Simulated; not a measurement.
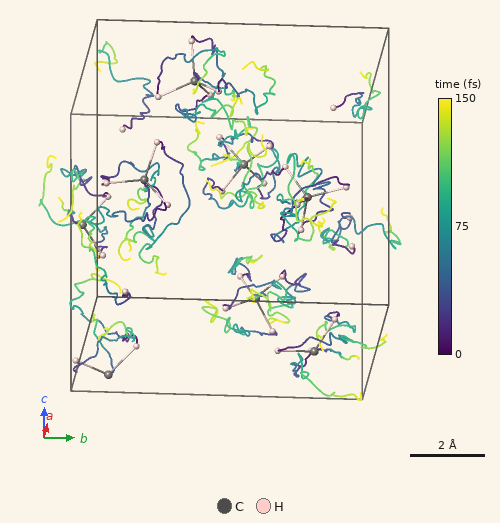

First-principles dynamics of a periodic cell with 8 CH4 at 0.423 g/cm³, 150 fs long. Lines trace each atom's path, coloured by time; spheres stand at the starting positions. Seen from a free direction in the simulation cell.

Computed with an electronic-structure code, DFT LDA, scalar-relativistic, plane waves, PAW. Set-up: plane-wave cutoff 420 eV; k-point mesh 1 × 1 × 1; Fermi-Dirac smearing 0.02 eV; low-accuracy preset; Langevin thermostat (NVT); set temperature 1500 K; time step 0.5 fs; friction 0.02 per fs.

Q: Describe the motion.

A: In the second half of the run the atoms are, in the root-mean-square, this far from where they began (common drift taken out): H 1.86 Å, C 1.11 Å. The molecules turn and drift from their places. Over the second half the temperature averages 1579 K (spread ±131 K). The potential energy still changes at the end, so equilibrium isn't shown. The potential energy in the second half lies on average 135 meV per atom above the first frame.

Limits of the set-up: the program's low-accuracy preset was used; the periodic images lie only 8.0 Å apart, so the values are limited by the cell's size.

Cost: 4.8 min on 1 thread of AMD EPYC 7B13 (Zen 3) (shared host), peak memory 0.46 GiB.
